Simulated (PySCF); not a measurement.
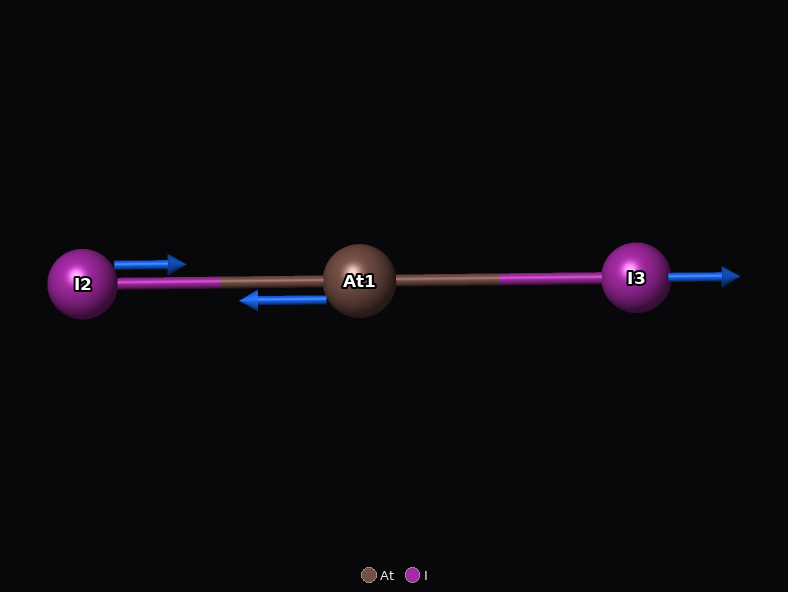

The arrows show one normal mode. State: charge −1, singlet. Harmonic vibrations computed with RKS-based PBE0, At def2-TZVPD with ECP60, I def2-TZVPD with ECP28; scalar-relativistic core potentials; density fitting (PySCF 2.14.0) at a stationary point of the same level.

### What kind of motion is it?

Mostly out-of-phase stretching of 2 At–I bonds.

### Estimate its harmonic wavenumber.

129 cm⁻¹, symmetry σu+ in D∞h, infrared intensity 82 km/mol; it is mode 4 of 4 counted from the lowest.

Time and hardware: the PySCF run behind this (3 atoms in its input) took 71 s on 8 threads (processor not recorded).
